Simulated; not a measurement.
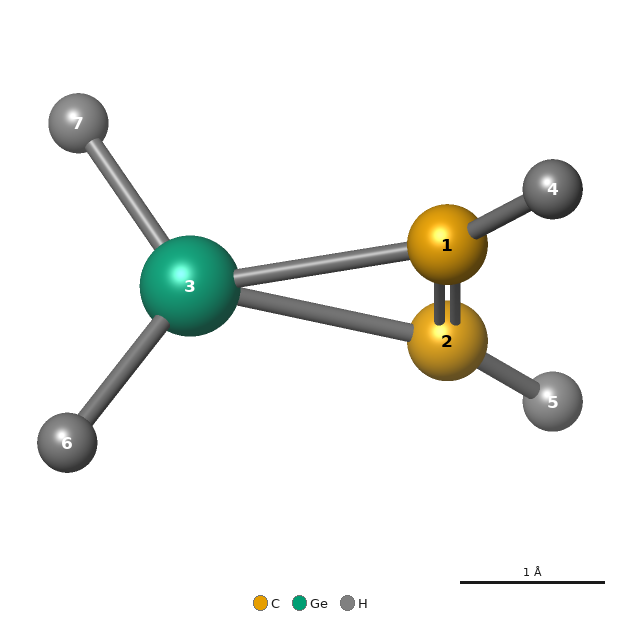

The view is orthographic, and the bar gives the scale. Computed geometry: PBE0-D4/def2-TZVP optimisation. No frequency run is at hand to confirm it as a minimum.

Write Cartesian coordinates in Å in the frame of the picture: x to the right, y up, z towards the viewer, origin at the mean of the atomic positions.

```xyz
7
C2H4Ge
C    0.79   0.31   0.58
C    0.79  -0.36  -0.56
Ge  -1.00   0.03  -0.02
H    1.53   0.70   1.28
H    1.53  -0.78  -1.23
H   -1.86  -1.07   0.63
H   -1.78   1.16  -0.68
```

The PBE0-D4/def2-TZVP relaxation behind this (7 atoms in its input) took 19 s of wall time on 2 threads of Arm Neoverse V1. The host was shared, so the time is rough. The program was a development build.
